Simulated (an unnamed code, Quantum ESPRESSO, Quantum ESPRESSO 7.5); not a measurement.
# Thickness dependence of honeycomb GeSe

Aim: screening, gap and ionisation potential of honeycomb GeSe against the number of layers.

Calculated with Quantum ESPRESSO 7.5; plane-wave DFT, PBE, SG15 norm-conserving pseudopotentials (geometry by the unnamed code with PAW datasets; geometry under PBE and PBE-D3(BJ)).

## Step 1: The structure

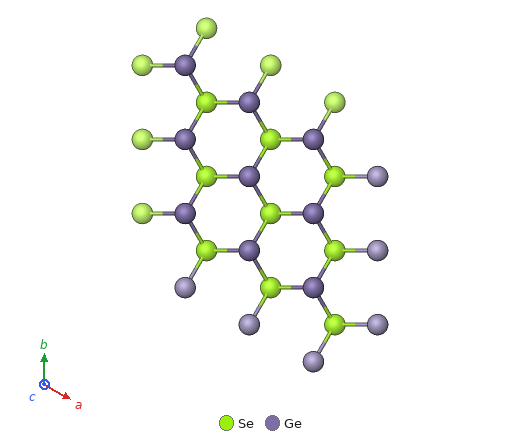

The cell as given, from above (selenium green, germanium purple). 3×3×1 cells are drawn. Some periodic images of atoms are drawn too.

The cell holds 2 atoms: 1 Se and 1 Ge. Cell: a = 3.670 Å, b = 3.670 Å, c = 18.450 Å, α = 90.0°, β = 90.0°, γ = 120.0°. It derives from GeSe. Vacuum lies along c.

As a file:

```cif
data_structure
_symmetry_space_group_name_H-M 'P 1'
_symmetry_Int_Tables_number 1
_cell_length_a 3.6700
_cell_length_b 3.6700
_cell_length_c 18.4500
_cell_angle_alpha 90.000
_cell_angle_beta 90.000
_cell_angle_gamma 120.000
_cell_volume 215.21
loop_
_atom_site_label
_atom_site_type_symbol
_atom_site_fract_x
_atom_site_fract_y
_atom_site_fract_z
_atom_site_occupancy
Se1 Se 0.66667 0.33333 0.46070 1
Ge2 Ge 0.33333 0.66667 0.53930 1
```

This sheet is a model structure: its symmetry is held, and its stability is not tested here.

## Step 2: Geometry from the unnamed code, 1 layer

A relaxation in the unnamed code fixes the structure of this slab for the runs on it.

input.yaml

```yaml
crystal:
  lattice:
    - [3.67, 0.0, 0.0]
    - [-1.835, 3.1783132319, 0.0]
    - [0.0, 0.0, 18.45]
  atoms:
    - { symbol: Se, position: [0.6666666667, 0.3333333333, 0.460704607] }
    - { symbol: Ge, position: [0.3333333333, 0.6666666667, 0.539295393] }
kpoints:
  mp_grid: { grid: [12, 12, 1] }
hamiltonian:
  xc: pbe
scf:
  occupations: { method: fermi_dirac, width: 0.05 }
  convergence: { dr2_threshold: 1.0e-08 }
efield:
  axis: 3
  dipole_correction: true
  ramp_position: 0.97
  ramp_width: 0.04
relax:
  f_tol: 0.01
  cell: { fix: [c, alpha, beta] }
output:
  write_potential: true
  write_density: true
  volumetric_format: npy
```

Started as:

```
$ dft run input.yaml --threads 4 --pin off --max-ram 16384MiB --backend cpu --events-out ev --progress --plain --runs-dir out
```

Numbers of over 12 decimals in the logs are rounded to 6 here.

Log:

```text
Warning: relax.cell: scf.convergence.dr2_threshold = 1e-8 eV is looser than the 2e-10 eV advised for a relaxation that steers and ends on the stress (1e-10 eV for each atom of the cell: 2). What an SCF threshold leaves in a stress goes as its square root, and in the free energy as the threshold itself, and one threshold admits the most on a small cell: [figures from the program's tests cut] Set scf.convergence.dr2_threshold to 2e-10 eV or tighter. The threshold is an SCF's pass mark: one that does not reach it within its budget of iterations ends unconverged, or closes short of it on a stop that the run arms, and scf.convergence.dr2_threshold's page says what that costs each kind of run
Engine: dft, aarch64-unknown-linux-gnu
Pseudopotentials: kind: paw
Pseudopotential: Se, paw, valence charge 16, recommended cutoff 420 eV (normal), Se.paw
Pseudopotential: Ge, paw, valence charge 14, recommended cutoff 420 eV (normal), Ge.paw
Functional definition: PBE
  parameter kappa = 0.804
  parameter beta = 0.066725
  exchange = pbe_x(kappa = kappa, mu = beta*pi^2/3)
  correlation = pbe_c(beta = beta)
Crystal: 2 atoms, lattice volume = 215.208 Å³
Basis set: ecut = 420 eV, 4189 PW (Γ), exchange–correlation on 50×50×250 points (8 copies of the dense FFT grid, shifted against one another)
Bands: 19, of which v1, the nominal top of the filled ones, is band 15 counted from 1 (14 counted from 0)
Symmetry: 6 space group operations
Space group: P3m1 (ITA 156), of the structure as read, at distance tolerance 6.0e-5 Å
k-points: 19 of 144 (time reversal used)
Non-local potential: Se, projectors of the file, l = 0: 2, l = 1: 2, l = 2: 3, l = 3: 1
Non-local potential: Ge, projectors of the file, l = 0: 2, l = 1: 2, l = 2: 3, l = 3: 1
PAW form: soft (Blöchl's): semilocal exchange-correlation on the pseudo side does not see the compensation charge
PAW one-centre angular grid: Se, 590 points (default); XC on 64 Gauss nodes
PAW one-centre angular grid: Ge, 590 points (default); XC on 64 Gauss nodes
Initial density: superposition of atomic densities (neutral atoms: chi_scale 0, normalization atom), corrected by the library's trained network
Initial wavefunctions: pseudopotential atomic-orbital guess
Functional: x = pbe(κ = 0.804, μ = 0.219515), c = pbe(β = 0.066725)
SCF iter   1: F=—  HF=-9764.437055 eV  |F-HF|=—  |Δ(HF+E_count)|=         —  Δρ=9.73e-4  dr2=5.54e-3  ethr=1.77e-3  p=0.065 e·Å  D=5.43e-2 V/Å  ΔV_dip=-1.00 eV  dr2_dipole=2.20e-3  V_vac-E_F(+/−)=4.25/5.25 eV  ⟨swp⟩=6.9  Hψ=1942  notcnv=0
efield: sawtooth ramp at fractional position 0.9700 (set: `efield.ramp_position`, or a place that a band, a saddle search or an elastic batch's reference lends), width 0.0400; the density the first Hamiltonian is built on has a dipole p = 0.065 e·Å; the dipole correction subtracts the counter field D = 5.43e-2 V/Å, which shifts the + side's vacuum level by -1.00 eV against the − side's; the planar-averaged density in the ramp window peaks in size at 3.1e-5 e/Å³
preconditioner: auto → none  [insulator: Δε(μ)=2.321 eV  Ē_g=9.436 eV  σ=0.050 eV  W_gap=1.00  n_scr=10 (ndim 8)  ℏωp=8.0 eV  f_vac=0.719  D(μ)=0.00/eV (n_scr^D=0)  ε∞_Penn≈1.7]
SCF iter   2: F=—  HF=-9764.440465 eV  |F-HF|=—  |Δ(HF+E_count)|=   3.41e-3  Δρ=1.34e-3  dr2=2.56e-2  ethr=1.85e-5  p=0.028 e·Å  D=2.38e-2 V/Å  ΔV_dip=-0.44 eV  dr2_dipole=4.04e-3  V_vac-E_F(+/−)=4.49/4.93 eV  ⟨swp⟩=3.2  Hψ=779  notcnv=0
SCF iter   3: F=—  HF=-9764.437791 eV  |F-HF|=—  |Δ(HF+E_count)|=   2.67e-3  Δρ=6.10e-4  dr2=4.94e-3  ethr=1.85e-5  p=0.047 e·Å  D=3.98e-2 V/Å  ΔV_dip=-0.73 eV  dr2_dipole=1.59e-3  V_vac-E_F(+/−)=4.34/5.07 eV  ⟨swp⟩=2.9  Hψ=772  notcnv=0
SCF iter   4: F=—  HF=-9764.437334 eV  |F-HF|=—  |Δ(HF+E_count)|=   4.57e-4  Δρ=2.13e-4  dr2=3.18e-4  ethr=1.65e-5  p=0.037 e·Å  D=3.10e-2 V/Å  ΔV_dip=-0.57 eV  dr2_dipole=1.09e-4  V_vac-E_F(+/−)=4.38/4.95 eV  ⟨swp⟩=1.7  Hψ=388  notcnv=0
SCF iter   5: F=—  HF=-9764.437416 eV  |F-HF|=—  |Δ(HF+E_count)|=   8.28e-5  Δρ=5.58e-5  dr2=1.10e-5  ethr=1.06e-6  p=0.032 e·Å  D=2.73e-2 V/Å  ΔV_dip=-0.50 eV  dr2_dipole=2.58e-6  V_vac-E_F(+/−)=4.40/4.90 eV  ⟨swp⟩=2.0  Hψ=433  notcnv=0
SCF iter   6: F=—  HF=-9764.437446 eV  |F-HF|=—  |Δ(HF+E_count)|=   3.00e-5  Δρ=9.07e-6  dr2=1.74e-7  ethr=3.66e-8  p=0.032 e·Å  D=2.66e-2 V/Å  ΔV_dip=-0.49 eV  dr2_dipole=5.14e-10  V_vac-E_F(+/−)=4.40/4.89 eV  ⟨swp⟩=2.0  Hψ=495  notcnv=0
SCF iter   7: F=—  HF=-9764.437439 eV  |F-HF|=—  |Δ(HF+E_count)|=   7.94e-6  Δρ=2.92e-6  dr2=1.73e-8  ethr=5.82e-10  p=0.032 e·Å  D=2.66e-2 V/Å  ΔV_dip=-0.49 eV  dr2_dipole=2.94e-11  V_vac-E_F(+/−)=4.40/4.89 eV  ⟨swp⟩=2.3  Hψ=653  notcnv=0
SCF iter   8: F=-9764.437439 eV  HF=-9764.437439 eV  |F-HF|=2.36e-9  |Δ(HF+E_count)|=   3.07e-8  Δρ=5.27e-7  dr2=7.53e-10  ethr=3.33e-11  p=0.032 e·Å  D=2.66e-2 V/Å  ΔV_dip=-0.49 eV  dr2_dipole=6.62e-13  V_vac-E_F(+/−)=4.40/4.89 eV  ⟨swp⟩=8.2  Hψ=1950  notcnv=0
SCF 1 converged in 8 iterations: F = -9764.437439 eV  dr2 = 7.53e-10
  greatest PAW one-centre occupation: 1.000 electrons in one spin orbital (limit 2), on the Se atom at site 0 (counted from 0), in its partial waves of l = 2
relax step   1: F+E_penalty+E_count = -9764.43743855 eV  Δ(F+E_penalty+E_count) = +0.000e0 eV  max|allowed force component| = 7.665e-2 eV/Å  Δτ_max = 0.0000 Å  P = -0.055 GPa  Ω = 215.208 Å³  fix = [c, alpha, beta]  reactions: c -0.083 GPa  (8 SCF iters, accepted)
Crystal: 2 atoms, lattice volume = 215.537 Å³
Initial density: handed on by an earlier stage of this run
Initial wavefunctions: those handed on with the density
iter 1 solved again at ethr=3.07e-6 eV; its pass at ethr=3.10e-3 eV (dr2=9.21e-4 eV) is discarded
SCF iter   1: F=—  HF=-9764.437506 eV  |F-HF|=—  |Δ(HF+E_count)|=         —  Δρ=3.42e-4  dr2=9.22e-4  ethr=3.07e-6  p=0.032 e·Å  D=2.66e-2 V/Å  ΔV_dip=-0.49 eV  dr2_dipole=1.25e-4  V_vac-E_F(+/−)=4.39/4.88 eV  ⟨swp⟩=1.8  Hψ=1831  notcnv=0
efield: sawtooth ramp at fractional position 0.9700 (set: `efield.ramp_position`, or a place that a band, a saddle search or an elastic batch's reference lends), width 0.0400; the density the first Hamiltonian is built on has a dipole p = 0.032 e·Å; the dipole correction subtracts the counter field D = 2.66e-2 V/Å, which shifts the + side's vacuum level by -0.49 eV against the − side's; the planar-averaged density in the ramp window peaks in size at 1.3e-5 e/Å³
preconditioner: auto → none  [insulator: Δε(μ)=2.293 eV  Ē_g=9.491 eV  σ=0.050 eV  W_gap=1.00  n_scr=10 (ndim 8)  ℏωp=8.0 eV  f_vac=0.719  D(μ)=0.00/eV (n_scr^D=0)  ε∞_Penn≈1.7]
[...]
SCF iter   4: F=—  HF=-9764.437736 eV  |F-HF|=—  |Δ(HF+E_count)|=   1.48e-6  Δρ=3.52e-5  dr2=1.31e-6  ethr=2.28e-7  p=0.031 e·Å  D=2.59e-2 V/Å  ΔV_dip=-0.48 eV  dr2_dipole=1.77e-8  V_vac-E_F(+/−)=4.41/4.89 eV  ⟨swp⟩=2.1  Hψ=425  notcnv=0
SCF iter   5: F=—  HF=-9764.437725 eV  |F-HF|=—  |Δ(HF+E_count)|=   1.04e-5  Δρ=6.01e-6  dr2=4.54e-8  ethr=4.36e-9  p=0.031 e·Å  D=2.58e-2 V/Å  ΔV_dip=-0.48 eV  dr2_dipole=2.46e-10  V_vac-E_F(+/−)=4.41/4.88 eV  ⟨swp⟩=2.1  Hψ=454  notcnv=0
SCF iter   6: F=-9764.437725 eV  HF=-9764.437725 eV  |F-HF|=7.64e-10  |Δ(HF+E_count)|=   6.22e-9  Δρ=1.19e-6  dr2=1.46e-9  ethr=3.33e-11  p=0.031 e·Å  D=2.58e-2 V/Å  ΔV_dip=-0.48 eV  dr2_dipole=1.36e-11  V_vac-E_F(+/−)=4.41/4.88 eV  ⟨swp⟩=8.3  Hψ=1985  notcnv=0
SCF 3 converged in 6 iterations: F = -9764.437725 eV  dr2 = 1.46e-9
relax step   3: F+E_penalty+E_count = -9764.43772516 eV  Δ(F+E_penalty+E_count) = -2.866e-4 eV  max|allowed force component| = 1.192e-3 eV/Å  Δτ_max = 0.0037 Å  P = -0.006 GPa  Ω = 215.235 Å³  energy of the carried Pulay correction = -7.170e-7 eV  fix = [c, alpha, beta]  reactions: c -0.001 GPa  (6 SCF iters, accepted)
Initial wavefunctions: pseudopotential atomic-orbital guess (no wavefunctions were taken with the density)
iter 1 solved again at ethr=1.58e-7 eV; its pass at ethr=3.10e-3 eV (dr2=4.73e-5 eV) is discarded
SCF iter   1: F=—  HF=-9764.436292 eV  |F-HF|=—  |Δ(HF+E_count)|=         —  Δρ=7.24e-5  dr2=2.88e-7  ethr=1.58e-7  p=0.031 e·Å  D=2.58e-2 V/Å  ΔV_dip=-0.48 eV  dr2_dipole=2.57e-8  V_vac-E_F(+/−)=4.41/4.88 eV  ⟨swp⟩=3.4  Hψ=2832  notcnv=0
efield: sawtooth ramp at fractional position 0.9700 (set: `efield.ramp_position`, or a place that a band, a saddle search or an elastic batch's reference lends), width 0.0400; the density the first Hamiltonian is built on has a dipole p = 0.031 e·Å; the dipole correction subtracts the counter field D = 2.58e-2 V/Å, which shifts the + side's vacuum level by -0.48 eV against the − side's; the planar-averaged density in the ramp window peaks in size at 1.4e-5 e/Å³
preconditioner: auto → none  [insulator: Δε(μ)=2.305 eV  Ē_g=9.473 eV  σ=0.050 eV  W_gap=1.00  n_scr=10 (ndim 8)  ℏωp=8.0 eV  f_vac=0.718  D(μ)=0.00/eV (n_scr^D=0)  ε∞_Penn≈1.7]
SCF iter   2: F=—  HF=-9764.437260 eV  |F-HF|=—  |Δ(HF+E_count)|=   9.68e-4  Δρ=3.64e-5  dr2=4.58e-7  ethr=9.61e-10  p=0.031 e·Å  D=2.57e-2 V/Å  ΔV_dip=-0.47 eV  dr2_dipole=1.22e-7  V_vac-E_F(+/−)=4.41/4.88 eV  ⟨swp⟩=3.1  Hψ=677  notcnv=0
SCF iter   3: F=—  HF=-9764.437487 eV  |F-HF|=—  |Δ(HF+E_count)|=   2.27e-4  Δρ=2.58e-5  dr2=8.29e-7  ethr=9.61e-10  p=0.031 e·Å  D=2.59e-2 V/Å  ΔV_dip=-0.48 eV  dr2_dipole=1.46e-7  V_vac-E_F(+/−)=4.41/4.88 eV  ⟨swp⟩=2.4  Hψ=444  notcnv=0
SCF iter   4: F=—  HF=-9764.437672 eV  |F-HF|=—  |Δ(HF+E_count)|=   1.85e-4  Δρ=9.93e-6  dr2=1.08e-8  ethr=9.61e-10  p=0.031 e·Å  D=2.58e-2 V/Å  ΔV_dip=-0.48 eV  dr2_dipole=1.04e-9  V_vac-E_F(+/−)=4.41/4.88 eV  ⟨swp⟩=2.7  Hψ=506  notcnv=0
iter 5 met the thresholds in force, and the SCF goes on: an eigenvalue changes by 3.64 meV, over its tolerance of 3.16 meV (output.eigenvalues, Limitations)
SCF iter   5: F=-9764.437725 eV  HF=-9764.437715 eV  |F-HF|=9.65e-6  |Δ(HF+E_count)|=   4.37e-5  Δρ=3.34e-6  dr2=4.14e-9  ethr=3.33e-11  p=0.031 e·Å  D=2.58e-2 V/Å  ΔV_dip=-0.48 eV  dr2_dipole=5.28e-12  V_vac-E_F(+/−)=4.41/4.88 eV  ⟨swp⟩=13.6  Hψ=2428  notcnv=0
SCF iter   6: F=-9764.437725 eV  HF=-9764.437723 eV  |F-HF|=2.02e-6  |Δ(HF+E_count)|=   7.66e-6  Δρ=1.07e-6  dr2=8.86e-10  ethr=1.38e-11  p=0.031 e·Å  D=2.58e-2 V/Å  ΔV_dip=-0.48 eV  dr2_dipole=4.52e-12  V_vac-E_F(+/−)=4.41/4.88 eV  ⟨swp⟩=8.4  Hψ=2179  notcnv=0
SCF 4 converged in 6 iterations: F = -9764.437725 eV  dr2 = 8.86e-10
relax step   4: F+E_penalty+E_count = -9764.43772516 eV  Δ(F+E_penalty+E_count) = +7.758e-9 eV  max|allowed force component| = 1.180e-3 eV/Å  Δτ_max = 0.0000 Å  P = -0.006 GPa  Ω = 215.235 Å³  fix = [c, alpha, beta]  reactions: c -0.001 GPa  stress off target by 8.46e-3 GPa on what of the cell is left free  SCF on the basis re-selected at this cell (its energy is not comparable with the rows above)  (6 SCF iters)
basis re-selected at this cell: Δ(F+E_penalty+E_count) = +7.758e-9 eV, ΔP = +0.000 GPa vs the last step (what re-selecting the basis moved, of the pressure what is left beyond the Pulay correction that the steps carried, after the strain that the cell walked since its last selection, with what the two solves' SCF thresholds leave and, on support functions, any second-order correction that the steps lacked; it is no m [...]
WARN: The input density's exchange-correlation potential varies sharply where the density is thin. Do not read a vacuum level from v_tot or v_xc, or from such a field of the output density. On a cell that repeats whose density bears no net charge and no dipole along the vacuum's axis use v_es (v_loc + v_h of the components); under efield.dipole_correction with no amplitude use v_es + v_field, which holds any external [...]
SCF converged after 6 iterations
an eigenvalue changed by more than its tolerance at an iteration that met the thresholds in force, so the SCF went on 1 time: the last check found none over its tolerance
Free energy (F): -9764.437725 eV
Harris-Foulkes:  -9764.437723 eV  (|F-HF|=2.02e-6)
Internal energy: -9764.437725 eV  (E = F + TS)
E sigma→0 (E₀):  -9764.437725 eV
Fermi energy:    -1.736315 eV
Dipole field:    D = 0.025822 V/Å  (p = 0.030715 e·Å, saw-weighted, corrected)
Work function:   Φ+ = 4.4081 eV   Φ− = 4.8845 eV
Levels:          The Fermi level and band energies are counted from a zero that moves with the ramp; work functions are not
--- Per-component energies (eV) ---
  E_band       = -837.626296
  E_kinetic    = 226.970055
  E_local      = -19873.846981  (includes V_loc(G=0)·N_el)
  E_nonlocal   = -180.816979
  E_hartree    = 9618.759045
  E_xc         = -178.724034
  E_vxc        = -161.057835  (∫ρ·V_xc dr)
  E_paw        = -3926.964426  (= ΣΔE_a)
  E_vpaw       = -86.291860  (= ΣTr[D̂ρ^β])
  E_aug_tail   = -0.000284  (compensation charges beyond the density's cutoff)
  E_efield     = 0.000397  (sawtooth field / dipole correction)
  E_vefield    = -0.104884  (∫n·V_field dr)
  E_ewald      = 4550.185483
  E_smearing   = -0.000000  (= −TS)
  E_closure    = -0.000000  (closes the sum)
  Σ components = -9764.437725   (vs F -9764.437725, Δ=0.00e0)
--- Forces (eV/Å), atoms counted from 1 ---
  atom   1  Se    -0.00000000     0.00000000     0.00118473
  atom   2  Ge     0.00000000     0.00000000    -0.00117570
  max |Σ_I F_I| component: 9.03e-6 eV/Å
--- Stress (GPa, compression-positive) ---
       -0.008465       0.000000       0.000000
        0.000000      -0.008465       0.000000
        0.000000       0.000000      -0.001213
  P = ⅓ Tr σ = -0.0060 GPa (-0.060 kbar)
--- Band table (eV; the first three rows and the last of 19) ---
  k-point 0: bands = [... 11 lower, -9.2233, -3.1449, -2.9987, -2.9987, -0.4200, 1.6862, 1.6862, 2.3817]
  k-point 1: bands = [... 11 lower, -9.2033, -3.6760, -3.1311, -3.0324, 0.0180, 1.4490, 1.8089, 2.5032]
  k-point 2: bands = [... 11 lower, -9.1785, -4.7121, -3.4511, -2.9624, 0.0696, 1.5482, 2.0543, 2.8425]
  k-point 18: bands = [... 11 lower, -10.0872, -6.5302, -4.9361, -3.8141, -0.3356, 1.6803, 2.3715, 5.6475]
--- Relaxed structure (3 steps of the walk, 2 accepted, 1 SCFs on fresh bases) ---
  F+E_penalty+E_count = -9764.43772516 eV   max|allowed force component| = 1.180e-3 eV/Å   (the final SCF, on the basis selected at the relaxed cell)
  cell:  # Å, volume = 215.2354 Å³
    - [3.670231, 0, 0]
    - [-1.835115, 3.178513, 0]
    - [0, 0, 18.45]
  atoms:
    - { symbol: Se, position: [0.666667, 0.333333, 0.460907] }
    - { symbol: Ge, position: [0.333333, 0.666667, 0.539093] }
```

It took 8 s on 4 threads of Arm Neoverse V1, shared host; peak memory 0.5 GiB; 30 s of CPU time.

Little changed from the start: no atom moved by 0.005 Å and no cell edge by 0.1 %.

Numbers from this step:

```
free energy                                                      : -9764.4377 eV
Fermi energy                                                     : -1.736 eV
gap by band count                                                : 2.305 eV
symmetry operations                                              : 6
dipole along the normal                                          : 0.03071 e·Å
vacuum level at the upper face over a Fermi level inside the gap : 4.408 eV
vacuum level at the lower face over a Fermi level inside the gap : 4.885 eV
```

(Continued in part 2 of 7.)

[Logs are printed without paths, hosts, clocks, repeated set-up lines and the standing remarks that a program may print on its own settings, such as how far it seeks lower states.]

[Hosts, paths, dates, database ids (printed as entryN), source tags and the programs' standing remarks are cut or masked in the printed files.]

[Maps of the electrostatic potential energy from the unnamed code leave out the sawtooth potential of an applied field or a dipole correction, so their vacuum need not be flat; planar profiles and work functions include it.]
